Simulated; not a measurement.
# Amorphous carbon: distribution of bond angles

Amorphous carbon at 1.98 g/cm³. 100 atoms were held at 5500 K as a melt, then quenched to 300 K at 100 K/ps, with the LCBOP potential of Los and Fasolino (2003). After that cell and atoms were relaxed with PBEsol, which took the density from 1.74 to 1.98 g/cm³.

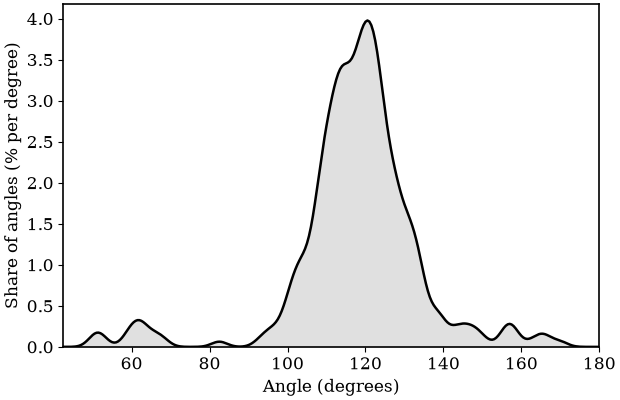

The C–C–C angles average 117.8° with a standard deviation of 16.8°; 80 % of the atoms have three neighbours, 11 % four and 9 % two. The curve is smoothed by 2°.

Unless a measurement is named, the values are calculated.

Cost of the run (cell relaxation, PBEsol, C, 100 atoms, k-mesh 1×1×1, cutoff 420 eV): 2.4 min of wall time on 4 threads of AMD EPYC 9R45 (Zen 5), shared host.
